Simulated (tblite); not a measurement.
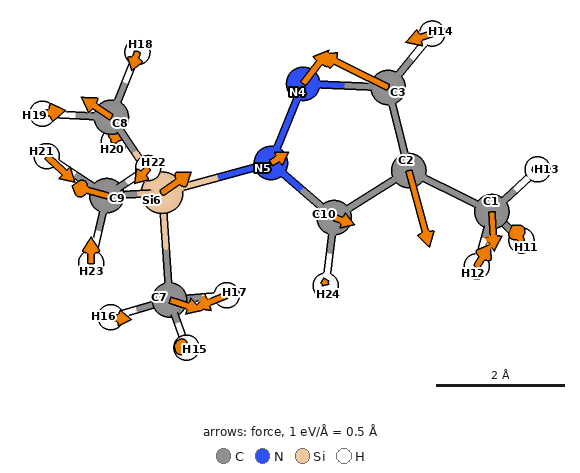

Starting geometry of C7H14N2Si with the computed forces as orange arrows. A ball-and-stick model, seen at a tilt.

The calculation used GFN2-xTB geometry optimisation, gas phase in tblite. 

Q: Is this structure relaxed? If not, where do the atoms go?

A: It isn't relaxed: the largest force vector, on C2, is 2.58 eV/Å. The final displacements have little in common with the starting forces (cosine between the two patterns 0.20). Over 161 geometry steps the energy falls by 0.666 eV. The largest move after the best rigid fit is that of H23, 0.92 Å. By element the largest moves are H 0.92 Å, C 0.24 Å, N 0.18 Å, Si 0.05 Å. Near-neighbour distances that change, for instance: Si6–C9 1.845 → 1.905 Å, C3–N4 1.368 → 1.312 Å, C2–C3 1.356 → 1.411 Å, C1–H12 1.123 → 1.088 Å. Bond angles that change, for instance: N4–N5–Si6 126.3° → 119.0°, Si6–C7–H17 104.6° → 111.5°, C1–C2–C10 122.1° → 128.8°. Among other motions, torsion angles change about Si6–C9 by about 55°, Si6–C8 by about 25°.

The GFN2-xTB geometry optimisation behind this (24 atoms in its input) took 1.7 s of wall time on one thread of Arm Neoverse V1, with a peak memory of 0.18 GiB. The host was shared with other jobs, which can slow a run.
